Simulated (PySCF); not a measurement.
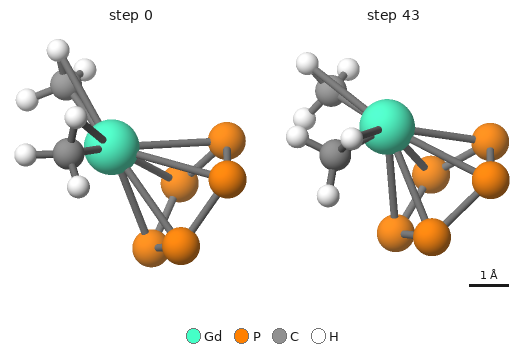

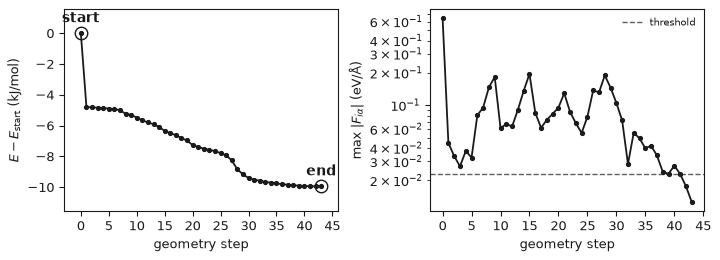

First and last geometry of a relaxation of C₂H₆GdP₅, with the history of the run. The picture is a ball-and-stick view, seen from a free direction.

The start is a saddle point found before, displaced along its imaginary mode.

Method: PySCF, RKS TPSS, Gd lcecp-1-SVP with ECP53, P def2-SVP, C def2-SVP, H def2-SVP; non-relativistic Hamiltonian with scalar-relativistic core potentials; density fitting.

Input file:
```
mol = gto.M(atom='''
Gd    -0.00384     0.00238    -1.06864
P      0.00388     1.81169     1.55565
P     -1.73608     0.55741     1.57829
P     -1.06758    -1.47379     1.60974
P      1.07171    -1.47432     1.61064
P      1.74259     0.55584     1.58164
C      1.92158     0.00392    -2.49229
H      1.77104     0.75952    -3.33045
H      2.92770     0.21550    -2.02593
H      2.00174    -1.01268    -3.00154
C     -1.91124     0.02079    -2.51725
H     -1.75077    -0.74761    -3.34323
H     -2.91716    -0.19560    -2.05165
H     -2.00055     1.02636    -3.04356''',
    basis={'Gd': 'lcecp-1-SVP', 'P': 'def2-SVP', 'C': 'def2-SVP', 'H': 'def2-SVP'},
    ecp={'Gd': 'lcecp-1-SVP'},
    charge=0, spin=0)
mf = dft.RKS(mol, xc='TPSS')
mf.grids.atom_grid = (50, 194)  # f atoms: at least (60, 302), unpruned
mf = mf.density_fit()  # Gd AutoAux, P def2-universal-JKFIT, C def2-universal-JKFIT, H def2-universal-JKFIT
mf.conv_tol = 1e-08; mf.max_cycle = 55
mf.kernel(dm0)
# quasi-Newton relaxation in Cartesian coordinates to a largest gradient under 0.00045 Eh/bohr, steps kept in the point group
```

Launched with:
```bash
OMP_NUM_THREADS=4 python run.py
```

> Did the run converge, and what did it change?

It converged. After 43 geometry steps the energy has fallen by 9.95 kJ/mol. The largest force component goes from 0.65 to 0.013 eV/Å. The atom that moves furthest after the best rigid fit is H10 (0.75 Å). Largest moves by element: H 0.75 Å, Gd 0.69 Å, P 0.64 Å, C 0.21 Å. Among the contacts that change: Gd1–P4 3.238 → 3.094 Å, Gd1–H12 2.964 → 2.876 Å, Gd1–P6 3.222 → 3.152 Å, Gd1–P3 3.212 → 3.158 Å. Among the angles between lasting bonds that change: Gd1–C11–H12 108.7° → 103.6°, Gd1–C7–H9 118.1° → 122.2°, Gd1–C7–H8 109.4° → 105.6°.

```csv
step,"E − E(0), kJ/mol","largest force component, eV/Å"
0,0.00,0.6487
1,-4.79,0.0446
2,-4.82,0.0336
3,-4.83,0.0270
4,-4.86,0.0374
5,-4.89,0.0326
6,-4.93,0.0806
7,-5.00,0.0952
8,-5.23,0.1470
9,-5.30,0.1827
10,-5.48,0.0612
12,-5.79,0.0635
13,-5.91,0.0907
15,-6.35,0.1955
17,-6.62,0.0616
19,-6.97,0.0832
20,-7.27,0.0950
22,-7.51,0.0867
24,-7.66,0.0553
26,-7.93,0.1379
27,-8.26,0.1314
29,-9.17,0.1457
31,-9.51,0.0721
33,-9.66,0.0556
34,-9.70,0.0491
36,-9.81,0.0419
38,-9.87,0.0241
40,-9.92,0.0273
41,-9.94,0.0230
43,-9.95,0.0126
```

Run time: the PySCF run behind this (14 atoms in its input) took 9.2 min (wall time) on 4 threads of Arm Neoverse V1. The host was shared, so the time is rough.
